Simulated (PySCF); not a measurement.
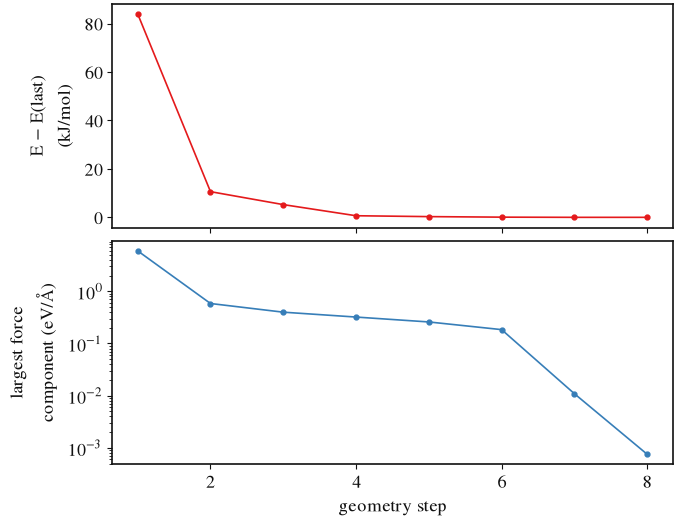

History of a geometry optimisation. The start has point group C2v, which is kept. A held symmetry can leave a saddle point.

TaNH2 molecule; PySCF, RKS-based PBE0, Ta def2-TZVP with ECP60, N def2-TZVP, H def2-TZVP; non-relativistic Hamiltonian with scalar-relativistic core potentials; density fitting.

How did the optimisation end?

Answer. The optimisation met its thresholds at geometry 8, counting the start as the first. The energy fell by about 84 kJ/mol from the first step to the last. The largest force component goes from about 6 eV/Å at the start to 8 × 10⁻⁴ eV/Å at the end.

The PySCF run behind this (4 atoms in its input) took 5.7 s (wall time) on 4 threads (processor not recorded).
